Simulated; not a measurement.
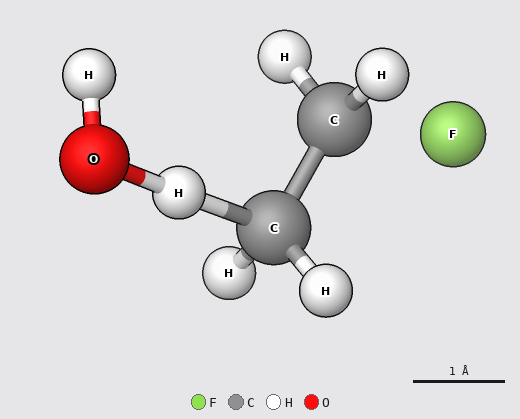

C$_{2}$H$_{6}$FO (charge −1), before the constrained relaxation. Style: ball-and-stick. Shown at a tilt.

The reaction that was planned forms H4–O5 and breaks F1–C2, C3–H4 (atoms numbered from 1 in input order).

Level of theory: RKS PBE0-D4/def2-SVPD.

Input
```yaml
crystal:
  periodic: [false, false, false]
  atoms:
    - {symbol: F, position_ang: [-1.193300, -2.220100, -0.573500]}
    - {symbol: C, position_ang: [-0.269600, -0.977600, 0.054500]}
    - {symbol: C, position_ang: [-0.461800, 0.297700, -0.532300]}
    - {symbol: H, position_ang: [0.410800, 1.161000, 0.151900]}
    - {symbol: O, position_ang: [1.206900, 1.898700, 0.752000]}
    - {symbol: H, position_ang: [-0.602700, -1.085300, 1.083300]}
    - {symbol: H, position_ang: [0.696000, -1.445500, -0.121200]}
    - {symbol: H, position_ang: [-0.156600, 0.376700, -1.572200]}
    - {symbol: H, position_ang: [-1.444400, 0.733100, -0.375600]}
    - {symbol: H, position_ang: [1.814600, 1.261300, 1.133000]}
basis:
  gaussian: {orbitals: def2-SVPD}
total_charge: -1
hamiltonian: {xc: pbe0, dispersion: d4}
relax: {f_tol: 0.04, max_steps: 150, escape_saddle: false, constraints: [{distance: [3, 4]}, {distance: [0, 1]}, {distance: [2, 3]}]}
```

Command:
```bash
dft run in.yaml --threads 4 --pin off --events-out ev --progress --plain --max-ram 9574MiB
```

Question: Predict the outcome.

Answer: Over 10 accepted moves (14 points after the start) the energy falls by 0.58 kcal/mol. The largest force component left free by the constraints goes from 0.42 to 0.03 eV/Å. The line search rejected the trial steps at points 4, 6, 9, 13 of the run, counted from 0. The forces were under the threshold at step 3 (counted from 0), but the run went on from there. The atom that moves furthest after the best rigid fit is H10 (0.42 Å). By element the largest moves are H 0.42 Å, O 0.21 Å, F 0.09 Å, C 0.07 Å. Near-neighbour distances that change, for instance: C2–C3 1.417 → 1.428 Å, C2–H6 1.087 → 1.096 Å. Cost: 35 s on 4 threads of Arm Neoverse N1 (shared host).

Step by step:

```
step  E − E(0), kcal/mol  largest force component, eV/Å      note
   0                0.00                         0.4189          
   1               -0.40                         0.0969          
   2               -0.45                         0.1119          
   3               -0.48                         0.0393          
   4                0.95                         2.0697  rejected
   5               -0.50                         0.0382          
   6               -0.49                         0.2846  rejected
   7               -0.51                         0.0594          
   8               -0.52                         0.1621          
   9               -0.51                         0.3710  rejected
  10               -0.53                         0.1280          
  11               -0.55                         0.0642          
  12               -0.56                         0.0196          
  13               -0.53                         0.4712  rejected
  14               -0.58                         0.0304
```

Final geometry:

```xyz
10

F    -1.2452   -2.2224   -0.6511
C    -0.3151   -1.0261    0.0524
C    -0.4274    0.2813   -0.5104
H     0.4098    1.1010    0.2656
O     1.1031    1.8855    0.9303
H    -0.6958   -1.1369    1.0739
H     0.6552   -1.5201   -0.0783
H    -0.0599    0.3689   -1.5430
H    -1.4146    0.7485   -0.3857
H     1.9898    1.5203    0.8463
```

After the run, drawn alike:

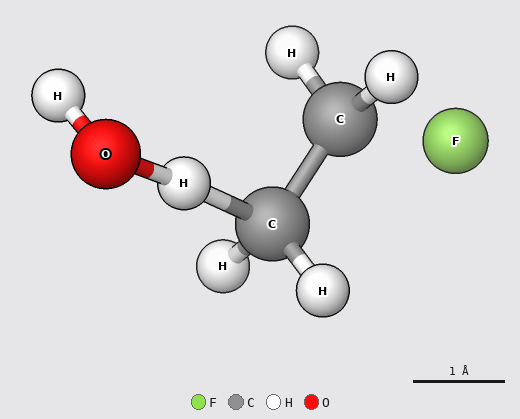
